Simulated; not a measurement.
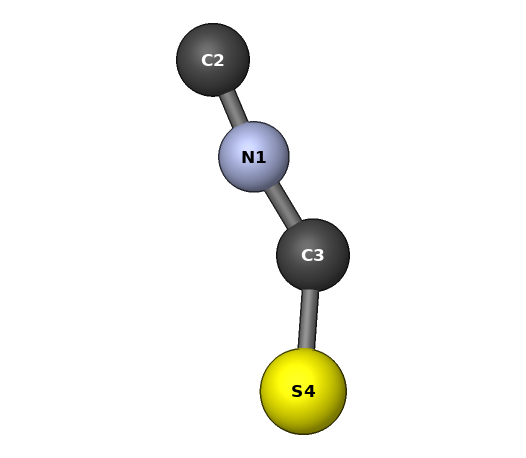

The questions are on Mulliken charges. Charge 0, doublet. Computed geometry: PBE0-D4/def2-TZVP optimisation. No frequency run is at hand to confirm it as a minimum. Level of theory: UKS PBE0-D4/def2-TZVP.

Question: Which atom carries the highest charge (most positive or least negative)?

Answer: C3 (0.10 e).

Question: And the lowest?

Answer: C2 (−0.15 e).

Give the Mulliken charges atom by atom.

```tsv
atom	value (e)
N1	0.07
C2	−0.15
C3	0.10
S4	−0.02
```

Mulliken values depend strongly on the basis set and can even reverse the polarity of a bond.

Run time: the PBE0-D4/def2-TZVP run behind this (4 atoms in its input) needed 26 s of wall time on 2 threads of Arm Neoverse V2. The host was shared with other jobs. The program was a development build.
